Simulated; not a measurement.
# C₃H₃FS with the probe Li+: a probe moved round a molecule

A grid of calculations on C₃H₃FS (SMILES FC=C1CS1) with the probe Li+, to see where the energy is lowest and how it rises around there.

Program: an electronic-structure code. Level of theory: RKS B3LYP-D4/def2-SVP. These are calculated values, not measurements.

## 1. Where the work starts

SMILES `FC=C1CS1`, 8 atoms, charge 0, spin multiplicity 1.

Atoms are counted from 1 here; the program's logs count them from 0.

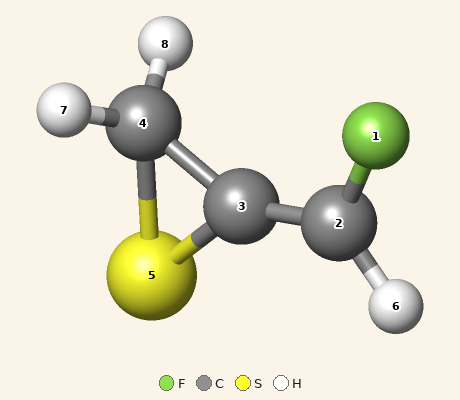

The starting geometry (fluorine green, carbon grey, sulfur yellow, hydrogen white); atoms are numbered from 1 in the order of the file.

Geometry (Å):

```csv
atom,x (Å),y (Å),z (Å)
F1,0.7787,-0.2723,2.0730
C2,0.3207,0.6533,1.2061
C3,-0.0524,0.3221,-0.0338
C4,-0.2068,-0.7577,-1.0019
S5,-0.6804,0.9628,-1.5330
H6,0.2891,1.6737,1.6182
H7,0.6914,-1.1733,-1.4940
H8,-1.0482,-1.4658,-0.8903
```

This geometry comes from a loose relaxation at PBE in a small basis, which is not shown.

## 2. Geometry optimisation

input.yaml reads:

```yaml
crystal:
  periodic: [false, false, false]
  atoms:
    - { symbol: F, position_ang: [0.778719, -0.272284, 2.073024] }
    - { symbol: C, position_ang: [0.320748, 0.653345, 1.206144] }
    - { symbol: C, position_ang: [-0.052361, 0.322077, -0.033809] }
    - { symbol: C, position_ang: [-0.206823, -0.757682, -1.001899] }
    - { symbol: S, position_ang: [-0.680388, 0.962796, -1.532959] }
    - { symbol: H, position_ang: [0.28907, 1.673728, 1.618161] }
    - { symbol: H, position_ang: [0.691405, -1.173289, -1.493994] }
    - { symbol: H, position_ang: [-1.048169, -1.465791, -0.890268] }
basis:
  gaussian: { orbitals: def2-SVP }
hamiltonian:
  xc: { name: B3LYP }
  dispersion: d4
output:
  forces: true
relax:
  f_tol: 0.003
  max_steps: 120
```

Run with:

```bash
dft run input.yaml --threads 1 --pin off --max-ram 2560MiB --backend cpu --events-out ev --progress --plain --runs-dir out
```

Output, cut to the lines that bear on the results:

```text
Warning: RAYON_NUM_THREADS=1 ignored (pool sized by the plan → 1); use --threads N
[...]
Functional definition: B3LYP
[...]
974 factors; integrals over basis functions are off by at most 3.6e-4 eV
[...]
mean field -16702.73867687 eV, -613.8143248522 hartree, gradient 6.9e-6 eV, S^2 0.000000; 0 other end points of the search recorded, 0 dependent functions left out
[...]
reference -16702.73887383 eV, -613.8143320904 hartree; 23, 23 occupied and 66, 66 virtual orbitals, 974 factors
relax step   1: F+E_penalty+E_count = -16703.00665258 eV  Δ(F+E_penalty+E_count) = +0.000e0 eV  max|allowed force component| = 4.703e-1 eV/Å  Δτ_max = 0.0000 Å  (29 SCF iters, accepted)
[...]
relax step   5: F+E_penalty+E_count = -16703.01585744 eV  Δ(F+E_penalty+E_count) = -2.478e-6 eV  max|allowed force component| = 1.569e-2 eV/Å  Δτ_max = 0.0027 Å  (24 SCF iters, accepted)
[...]
relax step   6: F+E_penalty+E_count = -16703.01587401 eV  Δ(F+E_penalty+E_count) = -1.656e-5 eV  max|allowed force component| = 1.283e-3 eV/Å  Δτ_max = 0.0013 Å  (21 SCF iters, accepted)
974 factors; integrals over basis functions are off by at most 3.4e-4 eV
[...]
mean field -16702.74700333 eV, -613.8146308437 hartree, gradient 6.0e-5 eV, S^2 0.000000; 1 other end points of the search recorded, 0 dependent functions left out
[...]
reference -16702.74719950 eV, -613.8146380529 hartree; 23, 23 occupied and 66, 66 virtual orbitals, 974 factors
Total energy: -16703.01607018 eV, -613.8245188681 hartree
Atom 0 at     0.773554    -0.272102     2.061993 Å, force    -0.000037     0.000193     0.000068 eV/Å
Atom 1 at     0.318225     0.649435     1.197403 Å, force     0.000523     0.000795     0.001283 eV/Å
Atom 2 at    -0.052437     0.320379    -0.031950 Å, force     0.000334    -0.000094     0.001203 eV/Å
Atom 3 at    -0.204869    -0.755789    -0.995625 Å, force    -0.000444    -0.000116    -0.001048 eV/Å
Atom 4 at    -0.680389     0.964906    -1.529323 Å, force    -0.000211    -0.000076    -0.000948 eV/Å
Atom 5 at     0.289585     1.661345     1.607345 Å, force    -0.000205    -0.001007    -0.000744 eV/Å
Atom 6 at     0.687758    -1.166877    -1.482078 Å, force     0.000157     0.000213    -0.000003 eV/Å
Atom 7 at    -1.039226    -1.458397    -0.883366 Å, force    -0.000117     0.000091     0.000188 eV/Å
Dipole moment:    -0.026235    -0.060620    -0.105208 e Å
```

It took 22 s on 1 thread of Arm Neoverse V2, shared host; peak memory 0.18 GiB.

The steps of the relaxation:

```csv
step,energy from step 1 (eV),largest force component (eV/Å)
1,0.0000,0.4703
2,-0.0086,0.0779
3,-0.0092,0.0165
4,-0.0092,0.0142
5,-0.0092,0.0157
6,-0.0092,0.0013
```

Distances of close pairs at the start and the end, largest changes first:

```csv
bond,before (Å),after (Å),change (Å)
C2–C3,1.337,1.326,-0.011
C4–H8,1.105,1.097,-0.009
C4–H7,1.105,1.097,-0.009
C2–H6,1.101,1.092,-0.009
C3–C4,1.458,1.453,-0.006
F1–C2,1.348,1.343,-0.005
C4–S5,1.862,1.863,+0.001
C3–S5,1.747,1.747,-0.000
```

## 3. Reference: Li+ by itself, as typed

input.yaml reads:

```yaml
crystal:
  periodic: [false, false, false]
  atoms:
    - { symbol: Li, position_ang: [0.0, 0.0, 0.0] }
total_charge: 1
basis:
  gaussian: { orbitals: def2-SVP }
hamiltonian:
  xc: { name: B3LYP }
```

Run with:

```bash
dft run input.yaml --threads 1 --pin off --max-ram 2560MiB --backend cpu --events-out ev --progress --plain --runs-dir out
```

Output:

```text
Warning: RAYON_NUM_THREADS=1 ignored (pool sized by the plan → 1); use --threads N
Engine: dft, aarch64-unknown-linux-gnu
[... 1 set-up line as earlier in the session ...]
  parameter a0 = 0.2
  parameter ax = 0.72
  parameter ac = 0.81
  exchange = (1 - a0 - ax)*slater_x + ax*b88_x + a0*exact_x
  correlation = (1 - ac)*vwn_rpa_c + ac*lyp_c
37 factors; integrals over basis functions are off by at most 3.2e-5 eV
mean field evaluation 1: about -198.1382 eV, gradient 1.2e-2 eV
mean field evaluation 2: about -198.1382 eV, gradient 1.2e-2 eV
mean field evaluation 4: about -198.1382 eV, gradient 1.4e-4 eV
mean field -198.13824186 eV, -7.2814460854 hartree, gradient 1.6e-6 eV, S^2 0.000000; 0 other end points of the search recorded, 0 dependent functions left out
reference -198.13832803 eV, -7.2814492521 hartree; 1, 1 occupied and 8, 8 virtual orbitals, 37 factors
Total energy: -198.13832803 eV, -7.2814492521 hartree
```

Run time: 0.12 s. Hardware: 1 thread of Arm Neoverse V2, shared host; peak memory 0.058 GiB.

## 4. Setting up the map

The probe is moved over the molecule's main plane (x and y are the axes of that plane, centred on the molecule).

First coordinate, x of the probe's Li atom: 13 values from −5.4 Å. Second coordinate, y of the probe's Li atom: 11 values from −4.5 Å.

Nothing else is relaxed (molecule and probe rigid). Energies count from molecule and probe far apart, each relaxed in its own basis (no counterpoise correction). Points are written as (first, second).

The probe Li+ moves over a plane: the molecule's main plane. The molecule is turned into the frame of its main axes, as the inputs below show.

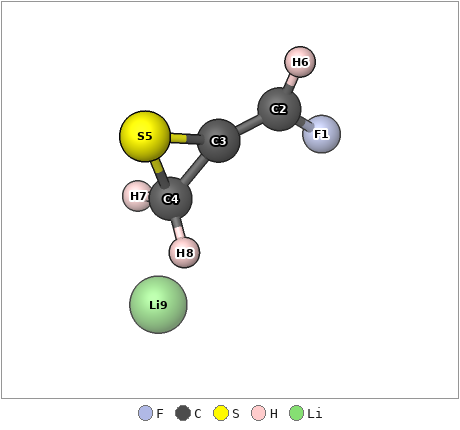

The geometry at (−0.9 Å, −3.6 Å).

Below, 2 of the grid's runs; all are launched alike.

## 5. The run at (3.6 Å, −0.9 Å)

input.yaml reads:

```yaml
crystal:
  periodic: [false, false, false]
  atoms:
    - { symbol: F, position_ang: [2.093713, -0.256505, 0.0] }
    - { symbol: C, position_ang: [1.041379, 0.578158, 1.0e-06] }
    - { symbol: C, position_ang: [-0.203012, 0.121576, -2.0e-06] }
    - { symbol: C, position_ang: [-1.052748, -1.056555, 1.0e-06] }
    - { symbol: S, position_ang: [-1.879332, 0.613326, 1.0e-06] }
    - { symbol: H, position_ang: [1.317726, 1.634788, -5.8e-05] }
    - { symbol: H, position_ang: [-1.164247, -1.63406, -0.925455] }
    - { symbol: H, position_ang: [-1.164282, -1.634036, 0.925467] }
    - { symbol: Li, position_ang: [3.6, -0.9, 0.0] }
total_charge: 1
basis:
  gaussian: { orbitals: def2-SVP }
hamiltonian:
  xc: { name: B3LYP }
  dispersion: d4
output:
  forces: true
```

Run with:

```bash
dft run input.yaml --threads 1 --pin off --max-ram 2560MiB --backend cpu --events-out ev --progress --plain --runs-dir out
```

Output, cut to the lines that bear on the results:

```text
Warning: RAYON_NUM_THREADS=1 ignored (pool sized by the plan → 1); use --threads N
[...]
[... 1 set-up line as earlier in the session ...]
[...]
1011 factors; integrals over basis functions are off by at most 1.7e-3 eV
[...]
mean field -16902.10201572 eV, -621.1407924213 hartree, gradient 1.0e-5 eV, S^2 0.000000; 0 other end points of the search recorded, 0 dependent functions left out
[...]
reference -16902.10230933 eV, -621.1408032114 hartree; 24, 24 occupied and 74, 74 virtual orbitals, 1011 factors
Total energy: -16902.39734168 eV, -621.1516454503 hartree
Atom 0 at     2.093713    -0.256505     0.000000 Å, force     1.268514    -1.339265     0.000005 eV/Å
Atom 1 at     1.041379     0.578158     0.000001 Å, force    -2.546885     2.153989    -0.000165 eV/Å
Atom 2 at    -0.203012     0.121576    -0.000002 Å, force    -0.057558     0.007237     0.000097 eV/Å
Atom 3 at    -1.052748    -1.056555     0.000001 Å, force    -0.225959    -0.136681     0.000076 eV/Å
Atom 4 at    -1.879332     0.613326     0.000001 Å, force     0.567889    -0.161735    -0.000100 eV/Å
Atom 5 at     1.317726     1.634788    -0.000058 Å, force     0.192747    -0.152582     0.000096 eV/Å
Atom 6 at    -1.164247    -1.634060    -0.925455 Å, force     0.005403    -0.001981    -0.009788 eV/Å
Atom 7 at    -1.164282    -1.634036     0.925467 Å, force     0.005506    -0.002047     0.009774 eV/Å
Atom 8 at     3.600000    -0.900000     0.000000 Å, force     0.790344    -0.366934     0.000004 eV/Å
Dipole moment:     2.745127    -0.835713    -0.000008 e Å
```

It took 4.1 s on 1 thread of Arm Neoverse V2, shared host; peak memory 0.19 GiB.

On the map this point reads −28.7 kcal/mol.

## 6. Point (−0.9 Å, −3.6 Å)

Changes to input.yaml since step 5:

```diff
@@ -11,3 +11,3 @@
     - { symbol: H, position_ang: [-1.164282, -1.634036, 0.925467] }
-    - { symbol: Li, position_ang: [3.6, -0.9, 0.0] }
+    - { symbol: Li, position_ang: [-0.9, -3.6, 0.0] }
 total_charge: 1
```

Run with:

```bash
dft run input.yaml --threads 1 --pin off --max-ram 2560MiB --backend cpu --events-out ev --progress --plain --runs-dir out
```

Output, cut to the lines that bear on the results:

```text
Warning: RAYON_NUM_THREADS=1 ignored (pool sized by the plan → 1); use --threads N
[...]
[... 1 set-up line as earlier in the session ...]
[...]
1011 factors; integrals over basis functions are off by at most 1.7e-3 eV
[...]
mean field -16901.07208262 eV, -621.1029430781 hartree, gradient 1.3e-5 eV, S^2 0.000000; 0 other end points of the search recorded, 0 dependent functions left out
[...]
reference -16901.07239124 eV, -621.1029544199 hartree; 24, 24 occupied and 74, 74 virtual orbitals, 1011 factors
Total energy: -16901.37283064 eV, -621.1139953639 hartree
Atom 0 at     2.093713    -0.256505     0.000000 Å, force    -0.385421     0.100082     0.000040 eV/Å
Atom 1 at     1.041379     0.578158     0.000001 Å, force     0.467222    -0.138272    -0.000229 eV/Å
Atom 2 at    -0.203012     0.121576    -0.000002 Å, force     0.046499     0.101736     0.000088 eV/Å
Atom 3 at    -1.052748    -1.056555     0.000001 Å, force    -0.070267     0.185844     0.000097 eV/Å
Atom 4 at    -1.879332     0.613326     0.000001 Å, force     0.077163    -0.410958    -0.000092 eV/Å
Atom 5 at     1.317726     1.634788    -0.000058 Å, force    -0.035646     0.003630     0.000120 eV/Å
Atom 6 at    -1.164247    -1.634060    -0.925455 Å, force    -0.078906    -0.003734    -0.499453 eV/Å
Atom 7 at    -1.164282    -1.634036     0.925467 Å, force    -0.078834    -0.003800     0.499420 eV/Å
Atom 8 at    -0.900000    -3.600000     0.000000 Å, force     0.058190     0.165472     0.000009 eV/Å
Dipole moment:    -0.594736    -2.856450    -0.000005 e Å
```

Wall time 4.2 s (1 thread of Arm Neoverse V2, shared host); peak memory 0.19 GiB.

On the map this point reads −5.0 kcal/mol.

## 7. The map

109 points were computed, and 34 have no value (skipped by design, atoms too close, or no result). Energies in kcal/mol, from molecule and probe far apart, each relaxed in its own basis (no counterpoise correction):

```csv
"y of the probe's Li atom (Å) ↓, x of the probe's Li atom (Å) →",−5.4,−4.5,−3.6,−2.7,−1.8,−0.9,0.0,0.9,1.8,2.7,3.6,4.5,5.4
4.5,−1.9,−3.0,−4.4,−5.4,−5.4,−4.3,−2.9,−1.8,−1.1,−0.7,−0.5,−0.4,−0.4
3.6,−3.3,−6.0,−9.7,−12.5,−12.4,−10.6,−7.6,−3.7,−3.1,−3.2,−2.2,−1.5,−1.1
2.7,−5.4,−10.7,−16.1,−17.7,−13.1,−12.9,−7.7,–,–,−4.3,−6.1,−4.0,−2.4
1.8,−7.4,−14.6,−16.4,–,–,–,–,–,–,−3.1,−13.2,−8.6,−4.7
0.9,−8.4,−16.0,–,–,–,–,–,–,–,–,−23.4,−15.1,−7.4
0.0,−7.6,−14.4,–,–,–,–,–,–,–,–,−21.5,−19.6,−9.2
−0.9,−5.4,−11.8,−15.5,–,–,–,–,–,–,–,−28.7,−18.7,−8.8
−1.8,−2.9,−7.0,−10.4,−5.2,–,–,–,−20.5,−21.1,−27.8,−23.5,−13.4,−7.0
−2.7,−0.9,−2.8,−6.3,−7.4,4.2,18.4,−8.6,−15.8,−19.7,−18.2,−13.1,−8.1,−4.8
−3.6,0.3,−0.3,−1.7,−3.9,−4.6,−5.0,−8.2,−8.4,−8.6,−7.9,−6.3,−4.5,−3.1
−4.5,0.8,0.8,0.5,−0.2,−1.1,−1.8,−2.3,−2.6,−3.0,−3.1,−2.9,−2.4,−2.0
```

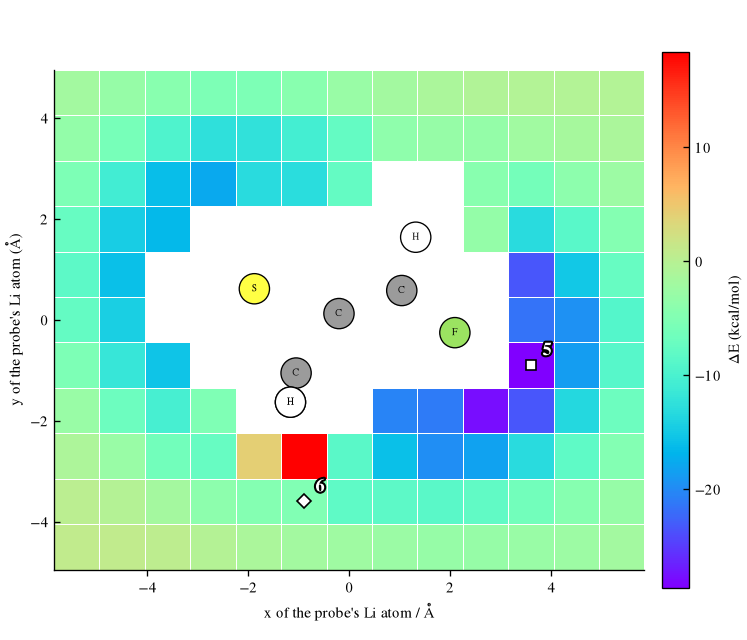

The map; numbers mark the steps of this session that print a point's run. Drawn: one coloured cell a grid point, labelled circles for the molecule's atoms, projected on the plane, blanks where no value was computed.

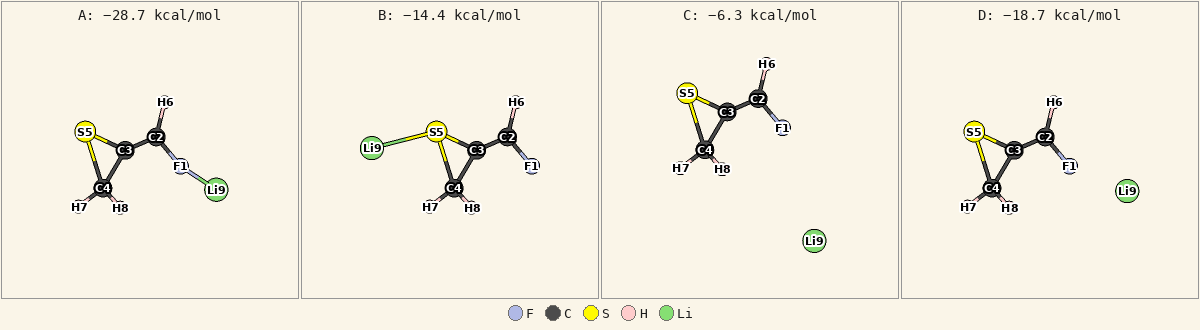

Structures on the grid, at one scale: A at (3.6 Å, −0.9 Å); B at (−4.5 Å, 0.0 Å); C at (3.6 Å, −3.6 Å); D at (4.5 Å, −0.9 Å).

The charge on the probe (e) at each point:

```csv
"y of the probe's Li atom (Å) ↓, x of the probe's Li atom (Å) →",−5.4,−4.5,−3.6,−2.7,−1.8,−0.9,0.0,0.9,1.8,2.7,3.6,4.5,5.4
4.5,0.99,0.99,0.98,0.97,0.96,0.97,0.97,0.98,0.98,0.99,0.99,1.00,1.00
3.6,0.99,0.97,0.94,0.91,0.90,0.90,0.92,0.95,0.98,0.97,0.98,0.99,1.00
2.7,0.97,0.93,0.87,0.84,0.83,0.84,0.85,–,–,0.95,0.96,0.98,0.99
1.8,0.96,0.89,0.83,–,–,–,–,–,–,0.86,0.92,0.96,0.99
0.9,0.95,0.87,–,–,–,–,–,–,–,–,0.88,0.94,0.98
0.0,0.95,0.87,–,–,–,–,–,–,–,–,0.86,0.92,0.97
−0.9,0.97,0.90,0.84,–,–,–,–,–,–,–,0.87,0.93,0.98
−1.8,0.98,0.94,0.88,0.81,–,–,–,0.80,0.83,0.86,0.91,0.95,0.99
−2.7,0.99,0.97,0.94,0.88,0.81,0.75,0.82,0.86,0.89,0.92,0.95,0.98,0.99
−3.6,1.00,0.99,0.97,0.94,0.91,0.90,0.91,0.93,0.95,0.97,0.98,0.99,1.00
−4.5,1.00,1.00,0.99,0.98,0.97,0.96,0.97,0.98,0.99,0.99,0.99,1.00,1.00
```

## 8. What came out

```
                                            quantity                                                                           value
                                        lowest point                         (3.6 Å, −0.9 Å) [nearest 1 F at 1.64 Å], −28.7 kcal/mol
highest computed point (blank points may lie higher)                                (−0.9 Å, −2.7 Å), 47.0 kcal/mol above the lowest
                             charge on the probe (e)  0.75 at (−0.9 Å, −2.7 Å) to 1.00 at (−5.4 Å, −4.5 Å); 0.87 at the lowest point
                             time for the whole task                                                8.3 min on 1 thread, shared host
```

What this shows: The lowest computed point is at (3.6 Å, −0.9 Å) [nearest 1 F at 1.64 Å], −28.7 kcal/mol from molecule and probe far apart, each relaxed in its own basis (no counterpoise correction). The grid is coarse, so the lowest point of the scanned range may lie between grid points; coordinates that were held can hide deeper minima. The highest computed point, (−0.9 Å, −2.7 Å) [nearest 2 H at 1.44 Å], lies 47.0 kcal/mol above the lowest. Between some neighbouring points the energy changes steeply, from close contacts of the rigid frames or a change of state; the map doesn't tell which. No counterpoise correction was made, so wells between separate parts tend to come out somewhat too deep.
